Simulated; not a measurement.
The input:

```
crystal:
  lattice:
    - [4.0578486496, -1.0e-10, 0.0]
    - [-2.0289243247, 3.5142000153, 0.0]
    - [0.0, 0.0, 7.1093825926]
  atoms:
    - { symbol: Cm, position: [0.0, 0.0, 0.0], spin: 7.52 }
    - { symbol: Cm, position: [0.0, 0.0, 0.5], spin: 7.52 }
    - { symbol: P, position: [0.3333333333, 0.6666666667, 0.25] }
    - { symbol: P, position: [0.6666666667, 0.3333333333, 0.75] }
basis:
  ecutwfc: 420
  ecutrho_ratio: 4
kpoints:
  mp_grid: { grid: [6, 6, 4] }
hamiltonian:
  xc: pbe
  hubbard: { sites: [{ species: Cm, l: f, u_eff: 4.0 }] }
scf:
  occupations: { method: gaussian, width: 0.05 }
output:
  forces: true
  stress: true
  eigenvalues: true
  populations: true
  hubbard: { sites: [{ species: Cm, l: f }] }
magnetization:
  spin_polarized: true
```

How will the Cm f shell be filled?

Counting eigenvalues over 0.6 as filled, Cm has 7 filled f states (f⁷), 7 up and 0 down; the eigenvalues sum to 7.1.

The run may have settled in a state above the lowest, so this need not be the ground state. The structure was built from a prototype or by substitution, so it need not be a known phase. The k mesh is coarse for this system. Spin-orbit coupling is left out, which matters for Cm.

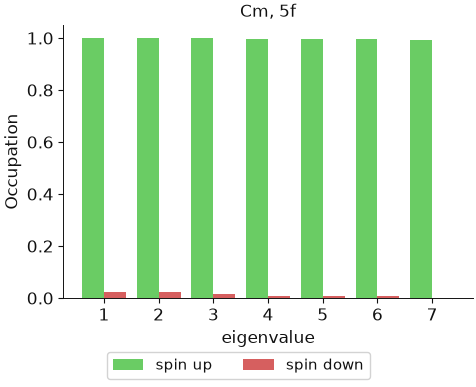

Eigenvalues of the local occupation matrix of the f shell (Löwdin-orthogonalised atomic projectors).

The PBE+U single point behind this (4 atoms in its input) took 30 s (wall time) on 2 threads (processor not recorded). The program was a development build.
